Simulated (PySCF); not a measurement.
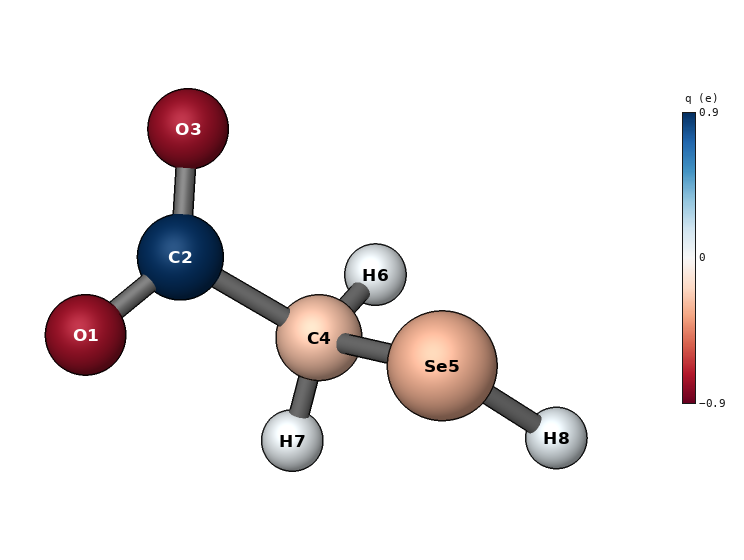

Atoms are coloured by their ESP-fitted charges. State: charge −1, singlet. Computed geometry: GFN2-xTB optimisation. No frequency run is at hand to confirm it as a minimum. Properties computed with PBE0/pcSseg-1, gas phase (PySCF 2.14.0).

Give the ESP-fitted charges atom by atom.

```csv
atom,value (e)
O1,−0.77
C2,0.89
O3,−0.77
C4,−0.25
Se5,−0.31
H6,0.06
H7,0.06
H8,0.08
```

The geometry is semi-empirical. Around Se such bond lengths and angles can be off by a tenth of an ångström or more and by several degrees, and values that hang on the shape move with them.

Run time: the PBE0/pcSseg-1 NMR shielding run behind this (8 atoms in its input) took 13 s on one thread of Arm Neoverse V1, with a peak memory of 0.57 GiB. The host was shared with other jobs, which can slow a run.
